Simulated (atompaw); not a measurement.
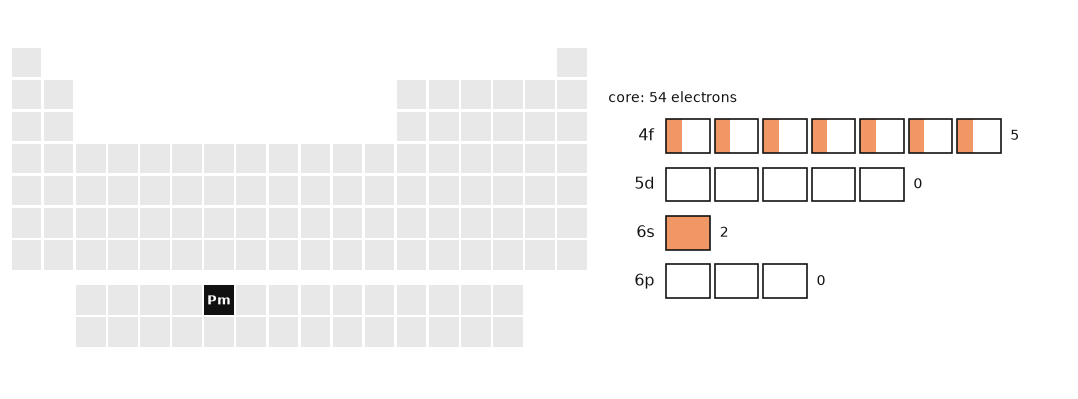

Fig. 1: Left, the place of promethium in the periodic table; right, the valence shells of the reference configuration: a box for each of the 2l + 1 orbitals, shaded by the share of the shell that is filled, with the electron count at the right.

# Pseudopotential generation for Pm

- system: promethium (Pm, Z = 61), core [Xe], reference valence 4f5 5d0 6s2 6p0, valence charge 7.
- method: PAW (atompaw) potential, PBEsol, scalar-relativistic, made with atompaw 4.2.0.5

### The input
```
Pm 61
GGA-PBESOL scalarrelativistic loggrid 2001 logderivrange -2 5 176
6 6 5 4 0 0
6 1 0
5 2 0
4 3 5
0 0 0
c
c
c
c
c
v
c
c
c
c
v
c
c
v
v
3
3.00 2.45 2.75 2.85
y
0.6
n
y
3.25
n
y
1
n
y
0.25
n
custom rrkj vanderbiltortho besselshape
bessel
3.00
3.00
3.00
3.00
3.00
2.90
0.85
0.85
```

The lines that ask for output files, and the closing END, are left off the end of the input.

Hardware: 1 CPU thread, shared host.

Launched with:
```bash
atompaw < Pm.input > Pm.log
```

### Output
```
 Completed calculations for Pm (AE)

 Exchange-correlation type: GGA, Perdew-Burke-Ernzerhof modified (PBEsol)

 Radial integration grid is logarithmic
 r0 =   1.1058793E-04 h =   6.7458638E-03   n =      2001 rmax =   8.0000000E+01

 Scalar relativistic calculation

 AEatom converged in  78 iterations
   nz     =  61.00
   delta  =       4.143931552261E-15

 All Electron Orbital energies:
  n  l      occupancy      energy
  1  0      2.0000000E+00 -3.3077984E+03
  2  0      2.0000000E+00 -5.3782798E+02
  3  0      2.0000000E+00 -1.1726572E+02
  4  0      2.0000000E+00 -2.3298835E+01
  5  0      2.0000000E+00 -3.0796889E+00
  6  0      2.0000000E+00 -2.6172167E-01
  2  1      6.0000000E+00 -4.8034551E+02
  3  1      6.0000000E+00 -9.9219355E+01
  4  1      6.0000000E+00 -1.7376453E+01
  5  1      6.0000000E+00 -1.6672451E+00
  6  1      0.0000000E+00 -8.8514850E-02
  3  2      1.0000000E+01 -7.4476103E+01
  4  2      1.0000000E+01 -9.0147557E+00
  5  2      0.0000000E+00 -1.3375695E-01
  4  3      5.0000000E+00 -1.6098987E-01

 Total energy
   Total                    :   -20033.93941662757425

 ---
 Completed calculations for Pm (SC)

 Exchange-correlation type: GGA, Perdew-Burke-Ernzerhof modified (PBEsol)

 Radial integration grid is logarithmic
 r0 =   1.1058793E-04 h =   6.7458638E-03   n =      2001 rmax =   8.0000000E+01

 Scalar relativistic calculation

 SCatom converged in   4 iterations
   nz     =  61.00
   delta  =       4.077390972755E-16

 Valence Electron Orbital energies:
  n  l      occupancy      energy
   6  0      2.0000000E+00 -2.6172167E-01
   6  1      0.0000000E+00 -8.8514850E-02
   5  2      0.0000000E+00 -1.3375695E-01
   4  3      5.0000000E+00 -1.6098987E-01

 Total energy
   Total                    :   -20033.93941662765064
   Valence                  :     -464.04876844240380

 PAW parameters:
       lmax =            3
         rc =    3.0147036244253580
        irc =         1515
   rc_shape =    2.4623529646769131
    rc_vloc =    2.7615771102315416
    rc_core =    2.8563157082897108
   Vloc: truncated form - Vps(r)=A.sin(qr)/r for r<rc
   Projector type: RRKJ pseudization + Vanderbilt ortho.
   Bessel compensation charge shape zeroed at   2.4624E+00

 Number of basis functions     8
 No.   n  nodes  l      Energy         Cp coeff         Occ
  1    6    5    0   -0.2617217E+00  0.3849084E+03  0.2000000E+01
  2  999    6    0    0.6000000E+00  0.3588611E+02  0.0000000E+00
  3    6    4    1   -0.8851485E-01 -0.1276926E+01  0.0000000E+00
  4  999    5    1    0.3250000E+01  0.3014025E-01  0.0000000E+00
  5    5    2    2   -0.1337569E+00 -0.1513233E+02  0.0000000E+00
  6  999    3    2    0.1000000E+01 -0.3193678E+00  0.0000000E+00
  7    4    0    3   -0.1609899E+00 -0.6278230E+01  0.5000000E+01
  8  999    1    3    0.2500000E+00 -0.6929273E+01  0.0000000E+00

 Eigenvalues of overlap operator (in the basis of projectors):
    1        2.14894483E-02
    2        8.41386116E-02
    3        7.40135014E-01
    4        8.71204756E-01
    5        1.15705568E+00
    6        2.06624457E+01
    7        7.61175129E+01
    8        8.21597097E+02

 Orbital leakage outside PAW augmentation regions
   orb  is_core?  %out_of_sphere
   1 0    T           0.00
   2 0    T           0.00
   3 0    T           0.00
   4 0    T           0.00
   5 0    T           0.60
   6 0    F          82.38
   2 1    T           0.00
   3 1    T           0.00
   4 1    T           0.00
   5 1    T           3.18
   6 1    F          95.16
   3 2    T           0.00
   4 2    T           0.00
   5 2    F          48.42
   4 3    F           2.18

 Summary of PAW energies
   Total valence energy     :   -464.04876849231761
   Smooth energy            :    101.27433573143064
   One center               :   -565.32310422374826
   Smooth kinetic           :     91.61991969738963
   Vloc energy              :     12.05333718952384
   Smooth exch-corr         :     -8.17058955787582
   One-center xc            :   -441.84709096268881
```

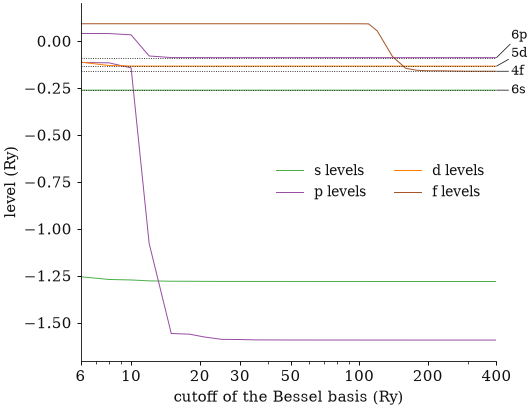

Fig. 2: The pseudo-atom Hamiltonian at the reference potential is diagonalised in spherical Bessel functions (20 bohr box) up to the cutoff. Curves: the lowest levels of each channel that holds a bound state. Dotted lines: the all-electron valence levels.

- Ghost states: below the valence levels: p at -21.7 eV, s at -17.4 eV. A ghost is a state of the pseudo-atom that lies below a valence level of its channel, or is bound in a channel without one, and matches no all-electron valence level; bound levels above the valence ones can be real empty states. The p ghost lies close to the 5p core level of the all-electron atom (-1.67 Ry), so the potential binds a state that should have stayed in the core. In Ry: p -1.59, s -1.28.
- All-electron valence levels: 6s: -0.26 Ry; 6p: -0.09 Ry; 5d: -0.13 Ry; 4f: -0.16 Ry.
- Onset of the ghost: the lowest p curve lies clearly below the lowest valence level of its channel from about 12 Ry on and ends at -1.59 Ry.

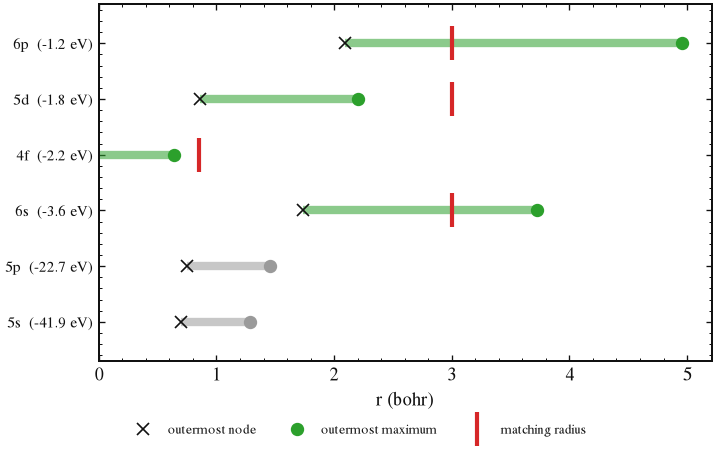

Fig. 3: Outer shells of the all-electron reference atom: each bar runs from the outermost node (or the nucleus) to the outermost maximum of u(r); the tick is the radius chosen for the pseudo-wave. Shells without a tick have no pseudo-wave of their own. Levels, nodes and maxima are from ld1.x, scalar-relativistic.

- Radii against the shells: 6s: 3.00 bohr, between node and maximum; 4f: 0.85 bohr, outside the maximum; 5d: 3.00 bohr, outside the maximum; 6p: 3.00 bohr, between node and maximum.

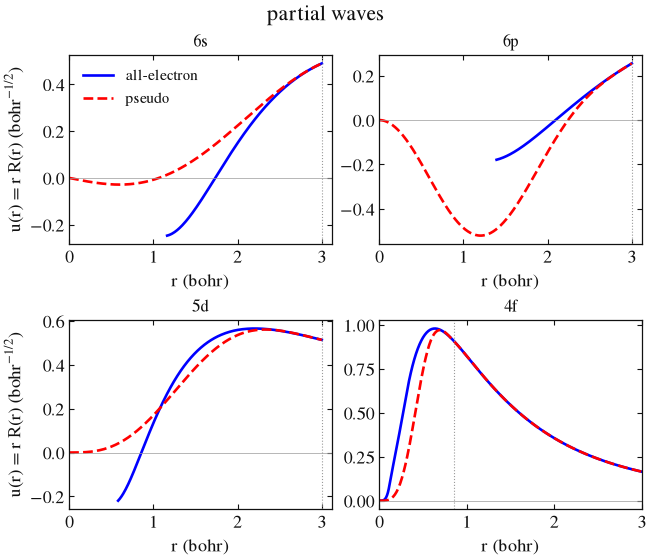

Fig. 4: Partial waves u(r) = r R(r), all-electron (solid) and pseudo (dashed). Dotted lines mark the matching radii. The innermost oscillations of some all-electron curves aren't drawn. Pseudo-waves: 6s has a node at about 1.1 bohr; 6p has a node at about 2.2 bohr; 5d has no node; 4f has no node. The node in 6s and 6p is a flaw: the lowest valence state of a channel should be nodeless.

### Key numbers

- outcome: generated, with a ghost state
- cutoffs needed: 260 Ry and over 300 Ry (the cutoffs, on a coarse ladder, from which the occupation-weighted sum of valence levels, in a spherical-Bessel basis at the reference potential, stays within 10 and 1 mRy of its value at 400 Ry); ghost states and empty shells don't enter this sum
- ghost test: ghost states below the valence levels: p at -21.7 eV, s at -17.4 eV (spherical-Bessel basis up to 400 Ry, 20 bohr box)
- lowest eigenvalue of the overlap operator S in a Bessel basis (separate test): 0.05 (p channel)
- overlap eigenvalues printed by atompaw (projector basis): 0.0215, 0.0841, 0.74, 0.871, 1.16, 20.7, 76.1, 822
- share of each valence orbital outside the PAW sphere: 6s 82 %, 6p 95 %, 5d 48 %, 4f 2 %
- range over which the phases arctan(r u′/u) at the test radius agree within 0.05 rad (a looser test near the poles than one of phase shifts): s: between about -1.2 and 4.2 Ry; d: over the whole range computed; f: up to about 4.4 Ry; p: not judged, the stored energies step over a narrow level
- valence energy, all-electron and PAW: −464.0488 and −464.0488 Ry
- wall time: 30 s

### Remarks

The potential has a bound ghost state, so it can't be used as it stands.
